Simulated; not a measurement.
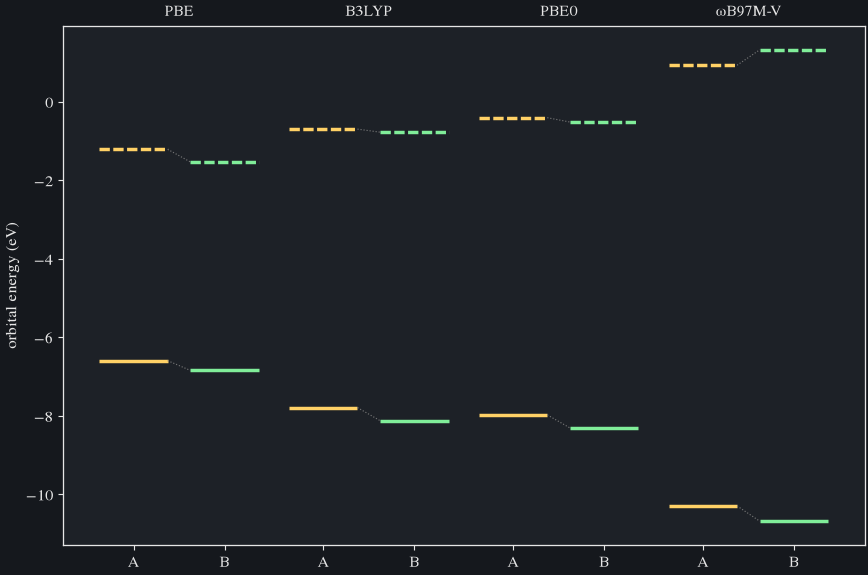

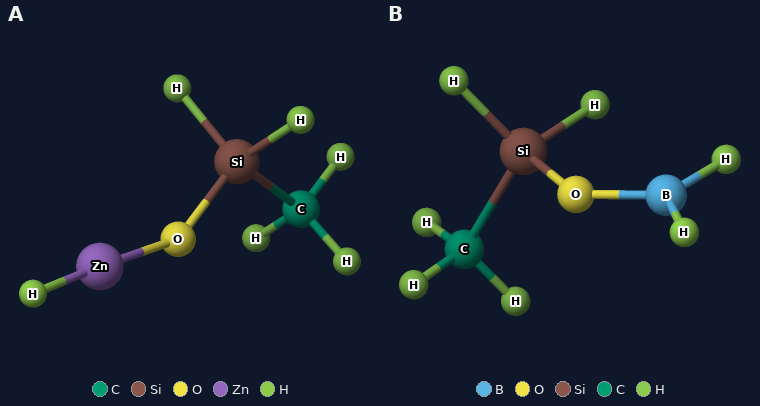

One change: A, CH₆OSiZn (SMILES C[SiH2][O][ZnH]), becomes B, CH₇BOSi (SMILES BO[SiH2]C). ZnH on O is replaced by BH₂. HOMO (solid) and LUMO (dashed) computed in def2-TZVPP at PBE0-D4/def2-TZVP geometries, both minima by their frequencies, gas phase. Empty levels above zero depend strongly on the basis.

### What does the change do to HOMO and LUMO?

PBE: the HOMO falls by 0.25 eV, the LUMO falls by 0.32 eV, and the separation goes from 5.38 to 5.31 eV. B3LYP: the HOMO falls by 0.33 eV, the LUMO falls by 0.08 eV, and the separation goes from 7.09 to 7.35 eV. PBE0: the HOMO falls by 0.34 eV, the LUMO falls by 0.11 eV, and the separation goes from 7.57 to 7.79 eV. ωB97M-V: the HOMO falls by 0.39 eV, the LUMO rises by 0.39 eV, and the separation goes from 11.22 to 12.01 eV.

### Do the functionals agree on the effect?

Not on every direction; the HOMO shift lies between −0.39 and −0.25 eV and the LUMO shift between −0.32 and 0.39 eV, while the separations themselves differ by up to 6.7 eV between functionals.

Known limits of this run: one conformer of each flexible molecule.
